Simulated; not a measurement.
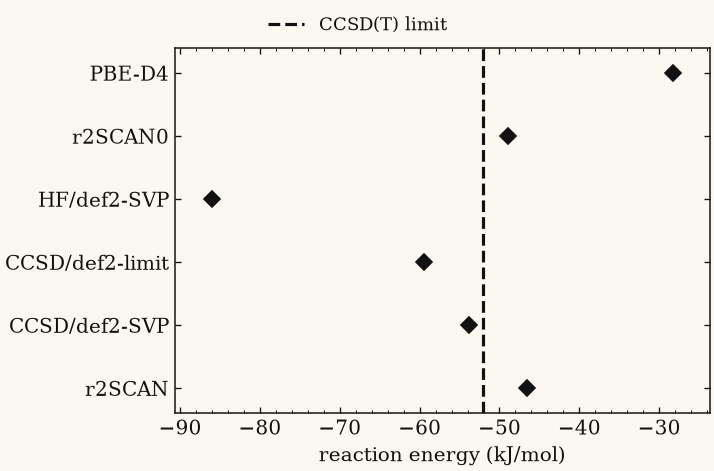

Electronic reaction energy of CH₁₀AlBSi₂ (CB[SiH2][SiH2][AlH2]) + CH₄O (CO) → CH₇AlOSi (CO[SiH2][AlH2]) + CH₇BSi (CB[SiH3]) (SMILES in brackets) at several levels (functionals in def2-TZVPP unless a basis is named), isolated molecules at PBE0-D4 triple-zeta geometries, minima by their frequencies, no zero-point or thermal terms. The line is frozen-core CCSD(T) at the basis limit (MP2 extrapolated from triple and quadruple zeta, plus CCSD(T) less MP2 in a smaller set). No dispersion term is added to r2SCAN0 and r2SCAN. The distance of HF/def2-SVP and CCSD/def2-SVP to the limit includes basis error.

What do zero-point energy and temperature add?

Answer. Zero-point change −8.0 kJ/mol; at 298.15 K and 1 bar the CCSD(T) limit plus thermal terms gives an enthalpy of reaction of −59.6 and a free energy of −67.5 kJ/mol (harmonic PBE0-D4 modes, ideal gas).

Give the values.

Answer.
| level | kJ/mol | less CCSD(T) limit |
| --- | --- | --- |
| PBE-D4 | −28.3 | 23.7 |
| r2SCAN0 | −48.9 | 3.1 |
| HF/def2-SVP | −86.0 | −34.0 |
| CCSD/def2-limit | −59.4 | −7.4 |
| CCSD/def2-SVP | −53.8 | −1.8 |
| r2SCAN | −46.6 | 5.4 |
| CCSD(T) limit | −52.0 | 0.0 |

Caveats: one conformer of each flexible molecule.
